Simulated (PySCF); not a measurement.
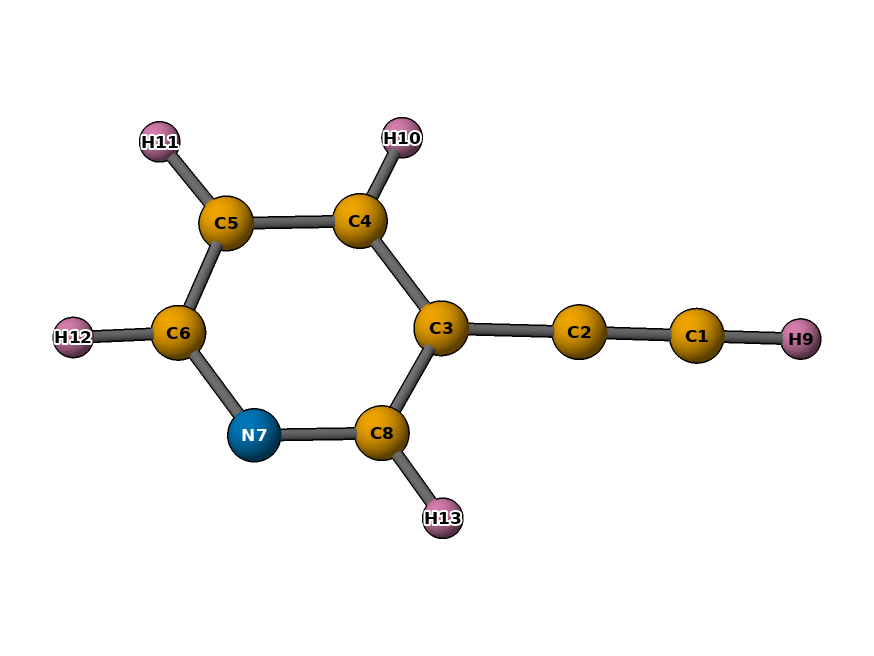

The questions are on IAO charges. The computed structure is the end point of a PBE0-D3(BJ)/def2-SVP optimisation. No frequency run is at hand to confirm it as a minimum. Properties computed with PBE0/pcSseg-1 in benzene (IEF-PCM) (PySCF 2.14.0).

List the IAO charges.

```json
{"atom": "C1", "value (e)": "−0.23"}
{"atom": "C2", "value (e)": "−0.04"}
{"atom": "C3", "value (e)": "−0.05"}
{"atom": "C4", "value (e)": "−0.11"}
{"atom": "C5", "value (e)": "−0.18"}
{"atom": "C6", "value (e)": "−0.01"}
{"atom": "N7", "value (e)": "−0.29"}
{"atom": "C8", "value (e)": "0.00"}
{"atom": "H9", "value (e)": "0.21"}
{"atom": "H10", "value (e)": "0.17"}
{"atom": "H11", "value (e)": "0.17"}
{"atom": "H12", "value (e)": "0.16"}
{"atom": "H13", "value (e)": "0.17"}
```

Time and hardware: the PBE0/pcSseg-1 NMR shielding run behind this (13 atoms in its input) took 42 s of wall time on one thread (processor not recorded).
